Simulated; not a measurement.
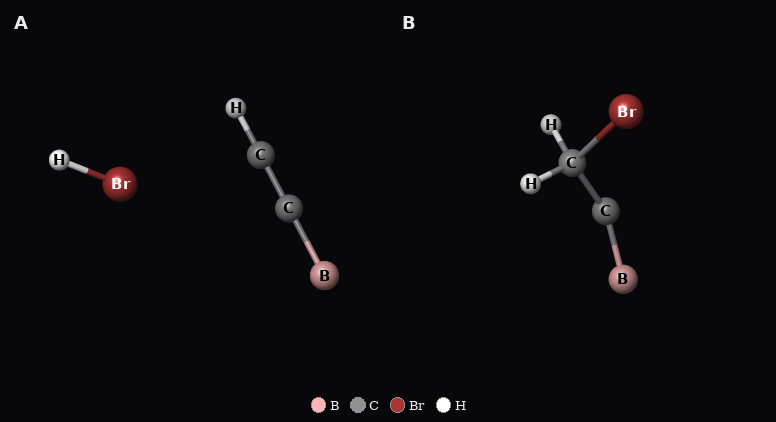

2 stationary structures of one formula. Geometries: PBE0-D4/def2-TZVP. Electronic energies: PBE0-D4/def2-TZVP, without zero-point energy. No frequency run is at hand to confirm each as a minimum.

### Rank them by energy, lowest first.

A is lowest (Cs); B lies 118.5 kJ/mol above it (C1).

Of two timed runs behind this (PBE0-D4/def2-TZVP; inputs of 6 atoms), the shorter needed 14 s of wall time and the longer 32 s, on 2 threads of AMD EPYC 7B13. The hosts were shared, so the times are rough. The program was a development build.
